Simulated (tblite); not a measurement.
**C2H5NSi: polarizability calculation**

C2H5NSi, computed with GFN1-xTB, R-SCC (tblite 0.8.0).

The geometry comes from this level: GFN2-xTB.

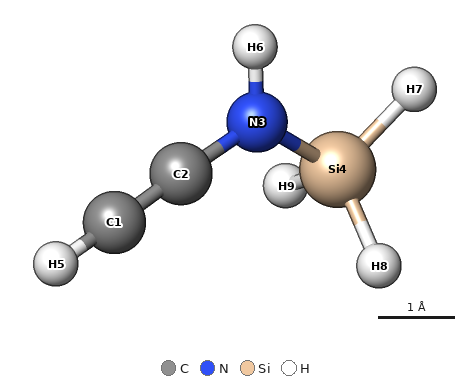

**Figure 1.** The structure (ball-and-stick view, seen at a tilt; atoms are numbered from 1 in the order of the input).

The input (xtb_job.py):
```python
import json
import numpy as np
from tblite.interface import Calculator
from tblite.library import ffi
from tblite.interface import symbols_to_numbers

symbols = list(map(str, np.loadtxt("molecule.xyz", skiprows=2, usecols=0, dtype=str, ndmin=1)))
numbers = np.array(symbols_to_numbers(symbols))
positions = np.loadtxt("molecule.xyz", skiprows=2, usecols=(1, 2, 3), ndmin=2) / 0.5291772

def dipole(field):
    xtb = Calculator("GFN1-xTB", numbers, positions, charge=0, uhf=0)
    xtb.set("verbosity", 0)
    xtb.set("accuracy", 0.01)
    xtb.add("electric-field", ffi.new("double[3]", list(field)))
    return xtb.singlepoint()

F = 0.001  # field step, atomic units
result = dipole([0.0, 0.0, 0.0])
alpha = np.array([(dipole(F * v).get('dipole') - dipole(-F * v).get('dipole')) / (2 * F) for v in np.eye(3)])
print(f"E = {result.get('energy'):.8f} Eh")
print("polarizability tensor (bohr^3)")
for row in alpha:
    print("".join(f"{v:12.4f}" for v in row))
w = np.linalg.eigvalsh((alpha + alpha.T) / 2)
print("principal values", np.round(w, 3), " isotropic %.3f" % w.mean())
out = {k: np.asarray(result.get(k)).tolist() for k in ("energy", "gradient", "charges", "dipole", "orbital-energies", "orbital-occupations")}
out.update(symbols=symbols, positions=(positions * 0.529177210903).tolist(), alpha=alpha.tolist())
json.dump(out, open("results.json", "w"))
```

File molecule.xyz:
```
9

C     -0.719170     1.362050    -1.795520
C     -0.080420     0.887030    -0.898900
N      0.594870     0.350960     0.121860
Si     0.069780    -1.013780     1.049460
H     -1.260510     1.787160    -2.583400
H      1.543500     0.689030     0.191720
H      1.048480    -1.057930     2.135410
H     -1.291900    -0.746180     1.508370
H      0.095360    -2.258340     0.271000
```

Run on 1 thread of Intel Xeon @ 2.70GHz, 189 GiB of memory available, shared host.

Run as:
```bash
python xtb_job.py
```

What the program printed:
```
E = -11.94009873 Eh
polarizability tensor (bohr^3)
     37.4406     -5.6895     12.3275
     -5.6897     37.7491    -14.9866
     12.3274    -14.9866     48.8608
principal values [26.333 32.062 65.656]  isotropic 41.350
```

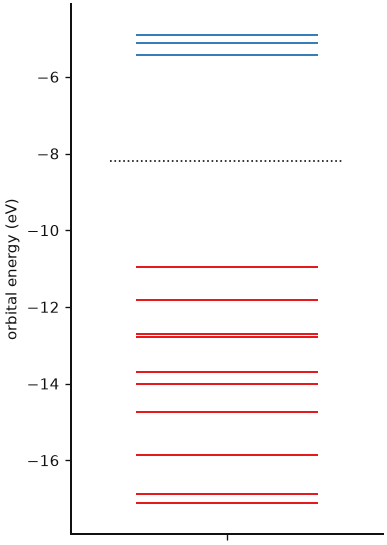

**Figure 2.** Orbital energies near the frontier; the dotted line parts filled from empty levels, and levels within 0.02 eV of each other stand side by side. Highest filled −10.97 eV, lowest empty −5.43 eV, 5.54 eV apart.

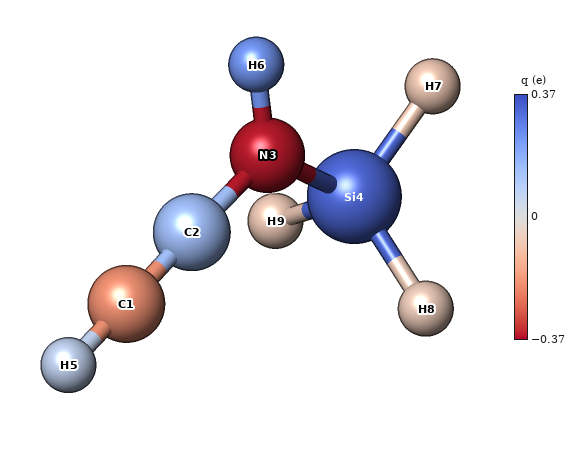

**Figure 3.** Mulliken charges, as the colour of each atom (ball-and-stick view, seen at a tilt; atoms are numbered from 1 in the order of the input). By element: C −0.19 to +0.13, N −0.35, Si +0.32 and H −0.07 to +0.23 e.

Results in brief:

| quantity | value |
| --- | --- |
| outcome | converged |
| total energy | −11.940099 hartree |
| basis functions | 31 |
| largest force | 1.027 eV/Å |
| HOMO | −10.97 eV |
| LUMO | −5.43 eV |
| dipole moment | 1.52 D |
| peak memory | 0.067 GiB |

The tblite run behind this (9 atoms in its input) needed 0.18 s (wall time) on one thread of Intel Xeon at 2.7 GHz. The machine was shared, so the time is rough.
